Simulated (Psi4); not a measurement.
# U-wB97X/aug-cc-pVDZ run of GeHF2 (SMILES [F][GeH][F])

What is the energy change on altering one bond length of GeHF2 at U-wB97X/aug-cc-pVDZ? 

The results are computed with Psi4 1.11.

### Step 1. The molecule

The species is GeHF2 (4 atoms), meant as a doublet with charge 0. As SMILES, `[F][GeH][F]`. The coordinates come from a PBE0-D4/def2-TZVP relaxation.

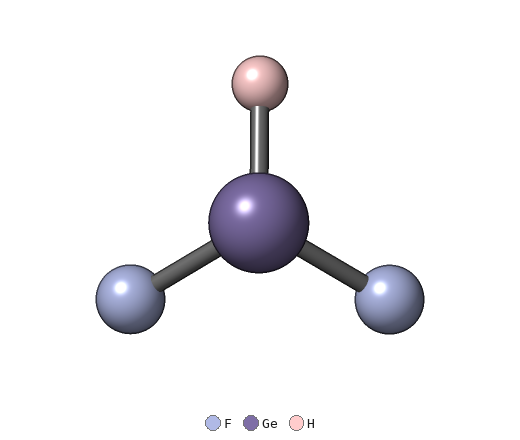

Viewed from a chosen angle; fluorine light blue, germanium purple, hydrogen pink.

### Step 2. Energy and forces at U-wB97X/aug-cc-pVDZ

job.in reads:

```
memory 1600 mb

molecule {
  0 2
  F     -0.250300    -0.050400     1.551900
  Ge     0.499400    -0.086500    -0.009500
  F     -0.446800    -1.234800    -0.896800
  H      0.253200     1.311400    -0.665800
  units angstrom
  symmetry c1
  no_reorient
  no_com
}

set reference uks
set puream true
set e_convergence 1e-09
set d_convergence 1e-08
set scf_type pk
set dft_radial_points 99
set dft_spherical_points 590
set maxiter 200

result, w = gradient('wb97x/aug-cc-pVDZ', return_wfn=True)
oeprop(w, 'LOWDIN_CHARGES', 'MULLIKEN_CHARGES', 'DIPOLE')
print_variables()
```

On the command line:

```console
psi4 -i job.in -o job.out -n 1
```

job.out:

```text
[...]
  Running in c1 symmetry.
[...]
  Nuclear repulsion =  206.082072780868685
[...]
  Multiplicity = 2
[...]
  Nalpha       = 26
  Nbeta        = 25
[...]
    Number of basis functions: 91
[...]
   @UKS iter   1: -2276.80682901796854   -3.53199e+00   1.22050e-02 DIIS/ADIIS
[...]
   @UKS iter  13: -2277.31104762785799   -6.36646e-12   8.20069e-09 DIIS
[...]
   @S^2 Observed:                7.535980590E-01
[...]
    Orbital Energies [Eh]
    ---------------------
    Alpha Occupied:
       1A   -398.667896     2A    -49.916493     3A    -44.440362
       4A    -44.439454     5A    -44.438958     6A    -24.762028
       7A    -24.762016     8A     -6.413523     9A     -4.587927
      10A     -4.587789    11A     -4.584880    12A     -1.430297
      13A     -1.420755    14A     -1.411544    15A     -1.410967
      16A     -1.409866    17A     -1.303124    18A     -1.278433
      19A     -0.710018    20A     -0.587391    21A     -0.578148
      22A     -0.559623    23A     -0.534221    24A     -0.520488
      25A     -0.509261    26A     -0.359988
    Alpha Virtual:
[...]
  @UKS Final Energy: -2277.31104762785799
   => Energetics <=
    Nuclear Repulsion Energy =            206.0820727808686854
    One-Electron Energy =               -3583.0444225294500029
    Two-Electron Energy =                1177.5432731173382308
    DFT Exchange-Correlation Energy =     -77.8919709966148730
    Empirical Dispersion Energy =           0.0000000000000000
    VV10 Nonlocal Energy =                  0.0000000000000000
    Total Energy =                      -2277.3110476278579881
[...]
  -Total Gradient:
     Atom            X                  Y                   Z
    ------   -----------------  -----------------  -----------------
       1        0.005863663394    -0.000326954382    -0.012095950684
       2       -0.013382813408    -0.008368313651     0.005101146179
       3        0.007400641749     0.008875108716     0.006915645269
       4        0.000168166936    -0.000029168332     0.000002929565
[...]
 Multipole Moments:
 ------------------------------------------------------------------------------------
     Multipole            Electronic (a.u.)      Nuclear  (a.u.)        Total (a.u.)
 ------------------------------------------------------------------------------------
 L = 1.  Multiply by 2.5417464519 to convert [e a0] to [Debye]
 Dipole X            :        -18.0732832           18.8218612            0.7485779
 Dipole Y            :         25.1995210          -24.6106592            0.5888618
 Dipole Z            :         -9.6539768            9.3089799           -0.3449969
 Magnitude           :                                                    1.0129906
[...]
  Mulliken Charges: (a.u.)
   Center  Symbol    Alpha    Beta     Spin     Total
       1     F     4.79560  4.74997  0.04562 -0.54557
       2    GE    15.86802 15.18782  0.68020  0.94415
       3     F     4.79559  4.74997  0.04562 -0.54557
       4     H     0.54079  0.31223  0.22855  0.14698
   Total alpha = 26.00000, Total beta = 25.00000, Total charge =  0.00000
  Lowdin Charges: (a.u.)
   Center  Symbol    Alpha    Beta     Spin     Total
       1     F     4.74916  4.65498  0.09418 -0.40414
       2    GE    15.84688 15.20147  0.64542  0.95165
[...]
```

Wall time 2.2 min (1 thread of AMD EPYC 7R43 (Zen 3), shared host); peak memory 1.1 GiB.

### Step 3. The distorted shape: a single-point energy at U-wB97X/aug-cc-pVDZ

f2geh.py reads:

```python
import psi4

psi4.set_memory('1600 MB')
psi4.set_num_threads(1)
psi4.core.set_output_file('psi4.out', False)

mol = psi4.geometry("""
0 2
F     -0.20474049     0.23031226     3.18422442
Ge     1.21198719     0.16209315     0.23360605
F     -0.84432963    -2.33343382    -1.69470639
H      0.74673662     2.80374130    -1.00662120
units bohr
symmetry c1
no_reorient
no_com
""")

options = {'basis': 'aug-cc-pVDZ', 'reference': 'uks', 'puream': True, 'e_convergence': 1e-09, 'd_convergence': 1e-08, 'scf_type': 'pk', 'dft_radial_points': 99, 'dft_spherical_points': 590, 'maxiter': 200}
psi4.set_options(options)

E, wfn = psi4.energy("wb97x", molecule=mol, return_wfn=True)
psi4.oeprop(wfn, "QUADRUPOLE", "WIBERG_LOWDIN_INDICES", "MULLIKEN_CHARGES", title="WB97X")
print(f'wb97x energy: {E:.10f} Eh')
```

On the command line:

```console
python f2geh.py
```

psi4.out:

```text
[...]
  Running in c1 symmetry.
[...]
  Nuclear repulsion =  193.350359010820625
[...]
  Multiplicity = 2
[...]
  Nalpha       = 26
  Nbeta        = 25
[...]
    Number of basis functions: 91
[...]
   @UKS iter   1: -2276.80132632682808   -3.80966e+00   1.20285e-02 ADIIS/DIIS
[...]
   @UKS iter  14: -2277.29351124399273   -3.18323e-12   3.91773e-09 DIIS
[...]
   @S^2 Observed:                7.547693941E-01
[...]
    Orbital Energies [Eh]
    ---------------------
    Alpha Occupied:
       1A   -398.691812     2A    -49.939135     3A    -44.463281
       4A    -44.462400     5A    -44.461601     6A    -24.777944
       7A    -24.727623     8A     -6.432123     9A     -4.606996
      10A     -4.605730    11A     -4.602984    12A     -1.443500
      13A     -1.431362    14A     -1.429575    15A     -1.428337
      16A     -1.427560    17A     -1.305700    18A     -1.236300
      19A     -0.712373    20A     -0.582498    21A     -0.565348
      22A     -0.557627    23A     -0.513827    24A     -0.489078
      25A     -0.483068    26A     -0.378979
    Alpha Virtual:
[...]
  @UKS Final Energy: -2277.29351124399273
   => Energetics <=
    Nuclear Repulsion Energy =            193.3503590108206254
    One-Electron Energy =               -3557.3527447104943349
    Two-Electron Energy =                1164.5395625656449283
    DFT Exchange-Correlation Energy =     -77.8306881099641288
    Empirical Dispersion Energy =           0.0000000000000000
    VV10 Nonlocal Energy =                  0.0000000000000000
    Total Energy =                      -2277.2935112439927252
[...]
 Multipole Moments:
 ------------------------------------------------------------------------------------
     Multipole            Electronic (a.u.)      Nuclear  (a.u.)        Total (a.u.)
 ------------------------------------------------------------------------------------
 L = 1.  Multiply by 2.5417464519 to convert [e a0] to [Debye]
 Dipole X            :        -29.0541338           30.0886956            1.0345618
 Dipole Y            :         11.9208866          -10.9373719            0.9835146
 Dipole Z            :        -19.9270771           19.8744347           -0.0526425
 Magnitude           :                                                    1.4284224
 L = 2.  Multiply by 1.3450342976 to convert [e a0^2] to [Debye ang]
 Quadrupole XX       :        -73.4564470           54.3561307          -19.1003163
 Quadrupole XY       :        -26.2138833           25.6875082           -0.5263750
[...]
  Mulliken Charges: (a.u.)
   Center  Symbol    Alpha    Beta     Spin     Total
       1     F     4.78512  4.73566  0.04946 -0.52078
       2    GE    15.86283 15.23279  0.63004  0.90438
       3     F     4.80936  4.72481  0.08455 -0.53417
       4     H     0.54269  0.30674  0.23595  0.15057
   Total alpha = 26.00000, Total beta = 25.00000, Total charge = -0.00000
  Wiberg Bond Indices using Orthogonal Lowdin Orbitals:
  Total Bond Index:
  Irrep: 1 Size: 4 x 4
[...]
```

On the terminal:

```text
wb97x energy: -2277.2935112440 Eh
```

It took 49 s on 1 thread of AMD EPYC 7R43 (Zen 3), shared host; peak memory 1.1 GiB.

### Step 4. What came out

At U-wB97X/aug-cc-pVDZ:

| quantity | value |
| --- | --- |
| first shape: total energy | -2277.31105 Eh |
| first shape: dipole moment | 2.57 D |
| first shape: HOMO energy (highest over α and β) | -9.80 eV |
| first shape: LUMO energy (lowest over α and β) | -2.52 eV |
| first shape: ⟨S²⟩ | 0.754 |
| first shape: largest force on an atom | 0.853 eV/Å |
| distorted shape: total energy | -2277.29351 Eh |
| distorted shape: dipole moment | 3.63 D |
| distorted shape: HOMO energy (highest over α and β) | -10.31 eV |
| distorted shape: LUMO energy (lowest over α and β) | -3.05 eV |
| distorted shape: ⟨S²⟩ | 0.755 |
| energy change with the Ge2–F3 bond stretched from 1.732 to 1.992 Å | 0.477 eV |

With the Ge2–F3 bond stretched from 1.732 to 1.992 Å the energy rises by 0.48 eV (11.0 kcal/mol). The first shape isn't relaxed at this level, so the change isn't measured from a minimum. The largest force (first shape) is 0.85 eV/Å: the shape isn't a stationary point for this species at this level. Mulliken charges (distorted shape) run from -0.53 on F3 to +0.90 on Ge2; in a basis this large or diffuse they mean little.
